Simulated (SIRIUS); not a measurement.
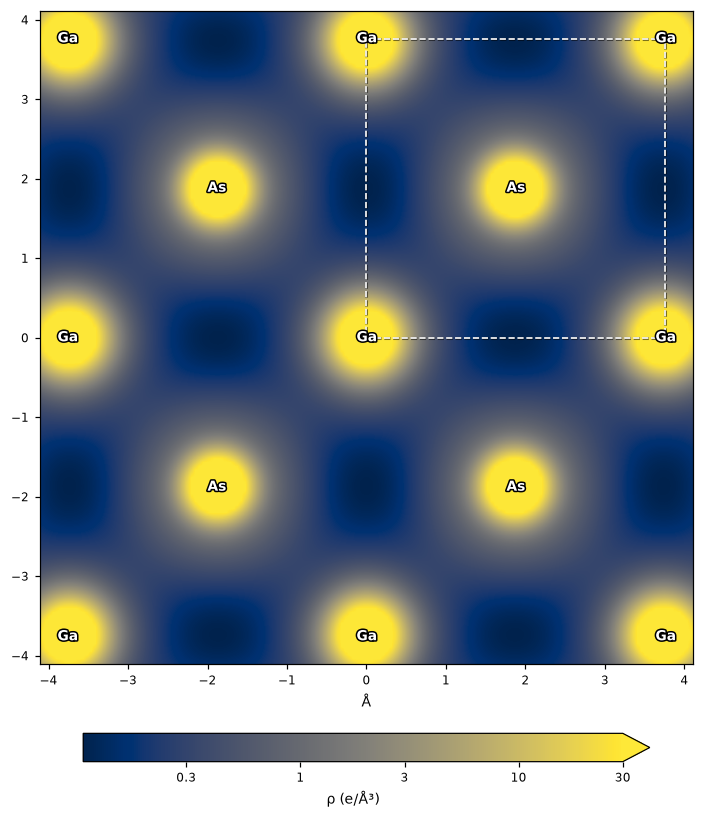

Figure 1: GaAs. Electron density on the (001) plane of the conventional cell.

Space group I4/mmm; a generated structure, not necessarily the stable one.

The calculation used Kohn-Sham DFT of a periodic cell, PBE, all-electron FP-LAPW in SIRIUS 7.12.0.

The calculation treats all electrons.

```xyz
4
Lattice="3.7615 0.0000 0.0000 0.0000 3.7615 0.0000 0.0000 0.0000 6.0517" Properties=species:S:1:pos:R:3 pbc="T T T"
Ga    0.0000    0.0000    0.0000
Ga    1.8808    1.8808    3.0259
As    0.0000    0.0000    3.0259
As    1.8808    1.8808    0.0000
```

### What do the fields say about this system?

- The plane passes through Ga and As nuclei.
- Ga–As (2.66 Å): ρ is about 0.33 e/Å³ halfway.
- Between the atoms the lowest density in this plane is 0.1 e/Å³.

The PBE single point behind this (2 atoms in its input) took 96 s on one thread of Arm Neoverse V1. The host was shared, so the time is rough.
